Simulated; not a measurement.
## Run report: Hf3H12O12 (charge −1), geometry relaxation

System: Hf3H12O12, charge −1, multiplicity 2.
Method: UHF/def2-SVP.

The geometry was changed on purpose from one at this level: PBE-D4/def2-SVP.

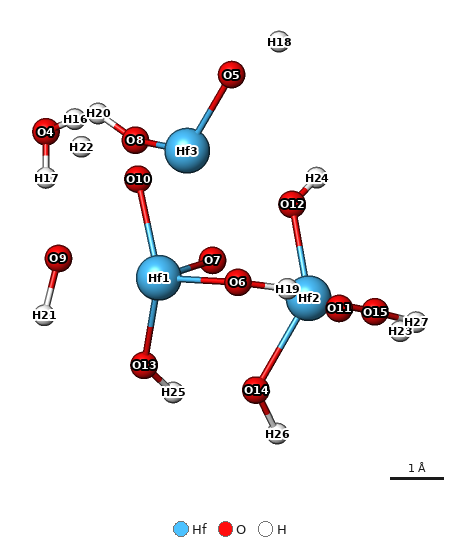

Fig. 1: The starting structure (ball-and-stick view, seen at a tilt; atoms are numbered from 1 in the order of the input). Sticks mark near contacts. Bond lengths as drawn: Hf–O 1.67 to 2.06 Å and H–O 0.84 to 1.13 Å.

**The input**
```yaml
crystal:
  periodic: [false, false, false]
  atoms:
    - {symbol: Hf, position_ang: [-0.398992, 0.635145, -1.682218]}
    - {symbol: Hf, position_ang: [2.296869, 0.035575, 1.278974]}
    - {symbol: Hf, position_ang: [-1.309260, -0.592514, 1.558574]}
    - {symbol: O, position_ang: [-3.940156, -0.368308, -2.239792]}
    - {symbol: O, position_ang: [-1.650272, -2.388233, 1.457597]}
    - {symbol: O, position_ang: [0.741777, -0.537091, -2.307543]}
    - {symbol: O, position_ang: [0.322199, 0.292855, 0.124512]}
    - {symbol: O, position_ang: [-2.065998, 0.368899, 2.863287]}
    - {symbol: O, position_ang: [-2.198649, 1.238373, -2.833165]}
    - {symbol: O, position_ang: [-1.846732, -0.217007, -0.485283]}
    - {symbol: O, position_ang: [2.671204, -0.925454, -0.810509]}
    - {symbol: O, position_ang: [0.966208, -0.824345, 2.402943]}
    - {symbol: O, position_ang: [0.537640, 2.307144, -1.347976]}
    - {symbol: O, position_ang: [2.647251, 1.917559, 0.604894]}
    - {symbol: O, position_ang: [3.527898, -0.233602, 2.377832]}
    - {symbol: H, position_ang: [-3.734926, -1.114789, -2.747802]}
    - {symbol: H, position_ang: [-3.394962, 0.197712, -2.682204]}
    - {symbol: H, position_ang: [-1.412554, -3.608873, 1.196938]}
    - {symbol: H, position_ang: [1.565914, -0.962737, -1.975295]}
    - {symbol: H, position_ang: [-2.912338, 0.566890, 3.233511]}
    - {symbol: H, position_ang: [-1.721516, 2.147823, -3.296228]}
    - {symbol: H, position_ang: [-3.112433, -0.131516, -0.901031]}
    - {symbol: H, position_ang: [3.864891, -1.278259, -0.558345]}
    - {symbol: H, position_ang: [1.041826, -1.325278, 3.077854]}
    - {symbol: H, position_ang: [1.352262, 2.536716, -0.814499]}
    - {symbol: H, position_ang: [3.542339, 2.435553, 0.946552]}
    - {symbol: H, position_ang: [4.322624, -0.342586, 3.136094]}
basis:
  gaussian: {orbitals: def2-SVP}
total_charge: -1
magnetization: {spin_polarized: true, initial_magnetization: 1}
hamiltonian: {xc: {name: HF}}
correlation: {electrons: outside_noble_gas}
scf: {omitted_lower_state_checks: [starts]}
relax: {f_tol: 0.0001, max_steps: 2}
```

Hardware: 2 CPU threads and a GPU, shared host.

Launch command:
```bash
dft run in.yaml --threads 2 --pin off --events-out ev --progress --plain --max-ram 22528MiB --backend cuda --devices 0, --max-vram 18GiB
```

**Output**
```
Error: invalid value for `correlation`: name a method or an active space
```

**What the run reported**

```json
{"quantity": "outcome", "value": "refused by the program"}
```

**Diagnosis**

This input holds a deliberate fault: the optimiser is allowed too few steps. The program refused the input: “invalid value for `correlation`: name a method or an active space”

The run behind this (27 atoms in its input) lasted 0.05 s of wall time on one NVIDIA H100 GPU, with 2 threads of AMD EPYC 7R13. The machine and GPU were shared, so the time is rough. The program was a development build.
